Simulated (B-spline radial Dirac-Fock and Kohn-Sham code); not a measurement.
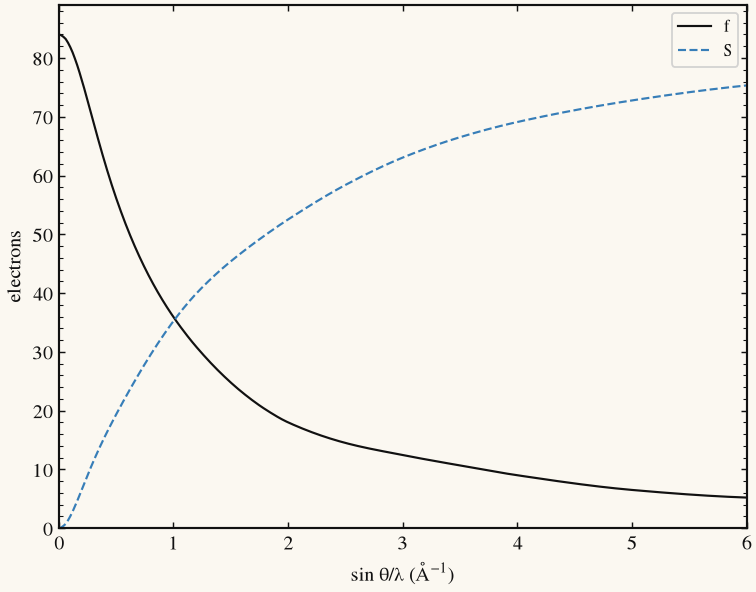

The X-ray form factor f and the incoherent scattering function S against sin θ/λ. Method: the spherical Dirac–Fock density (average of configuration), S by Waller and Hartree (computed with a B-spline radial code).

> The nuclear charge is 93. What is the species?

Np⁹⁺: f(0) = 84 electrons, so the charge is 93 − 84 = +9.

> Where do f and S cross?

Between sin θ/λ = 1.00 Å⁻¹ and sin θ/λ = 1.10 Å⁻¹.

> What is f at sin θ/λ = 1.00 Å⁻¹?

35.9 electrons.
